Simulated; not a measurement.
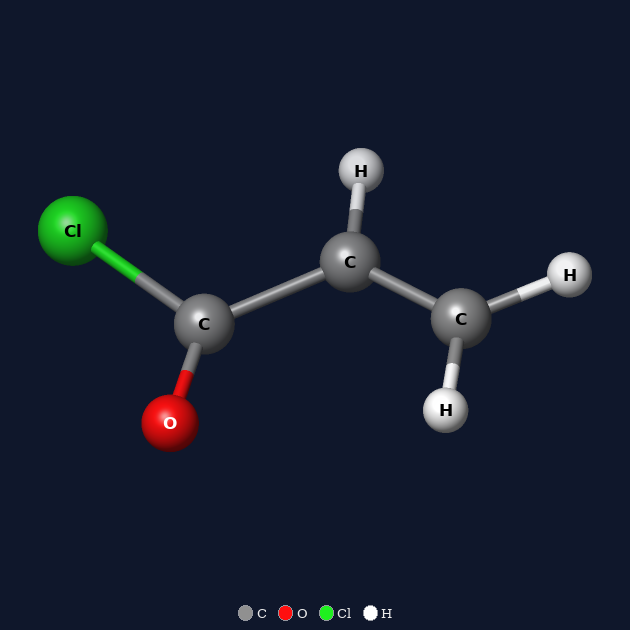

The picture shows the input geometry.

Input:

```yaml
crystal:
  periodic: [false, false, false]
  atoms:
    - {symbol: C, position_ang: [0.041161, -0.754905, 1.047570]}
    - {symbol: C, position_ang: [0.409024, 0.188543, 0.188805]}
    - {symbol: C, position_ang: [-0.401618, 0.439591, -1.015204]}
    - {symbol: O, position_ang: [-1.394696, -0.114501, -1.343767]}
    - {symbol: Cl, position_ang: [0.284543, 1.746723, -2.018128]}
    - {symbol: H, position_ang: [-0.851798, -1.344100, 0.871753]}
    - {symbol: H, position_ang: [0.620680, -0.958149, 1.939841]}
    - {symbol: H, position_ang: [1.292704, 0.796787, 0.329130]}
basis:
  gaussian: {orbitals: def2-SVP}
hamiltonian: {xc: {name: PBE}, dispersion: d4}
md: {timestep: 1 fs, n_steps: 30, ensemble: nve, temperature: 300, initial_velocities: maxwell_boltzmann, seed: 89}
```

Command:

```sh
dft run in.yaml --threads 4 --pin off --events-out ev --progress --plain --max-ram 10444MiB
```

Output (its end):

```
mean field -17709.82722517 eV, -650.8241463729 hartree, gradient 1.4e-5 eV, S^2 0.000000; 1 other end points of the search recorded, 0 dependent functions left out
the calculation of the forces begins
reference -17709.82725097 eV, -650.8241473210 hartree; 23, 23 occupied and 66, 66 virtual orbitals, 986 factors
md step    30: t =    30.00 fs  T =   145.9 K  F+E_penalty+E_count = -17709.99215851 eV  E_kin = 0.113131 eV  conserved = -17709.87902730 eV  (30 SCF iters, 3 dispersion substeps)
Total energy: -17709.99218431 eV, -650.8302085096 hartree
Atom 0 at     0.065576    -0.744025     1.160467 Å, force     1.058493     0.545537    -0.468545 eV/Å
Atom 1 at     0.420081     0.129109     0.174694 Å, force    -1.029823    -0.635213     0.124290 eV/Å
Atom 2 at    -0.406307     0.387011    -1.032058 Å, force    -2.404111    -0.561603    -0.814582 eV/Å
Atom 3 at    -1.461464    -0.135876    -1.399982 Å, force     2.466530     0.938133     0.984698 eV/Å
Atom 4 at     0.300512     1.789197    -2.023803 Å, force    -0.127378    -0.502441     0.330461 eV/Å
Atom 5 at    -0.895903    -1.254263     1.041625 Å, force    -0.103153    -0.381169     0.292890 eV/Å
Atom 6 at     0.796924    -0.947415     2.004828 Å, force    -0.990131     0.182787    -0.624151 eV/Å
Atom 7 at     1.291895     0.746798     0.209849 Å, force     1.129573     0.413969     0.174939 eV/Å
Dipole moment:     0.313210    -0.179881     0.559974 e Å
```

The calculation finished and met its thresholds.

Cost: the run behind this (8 atoms in its input) took 23 s on 4 threads of Arm Neoverse V1. The host was shared, and the program was a development build.
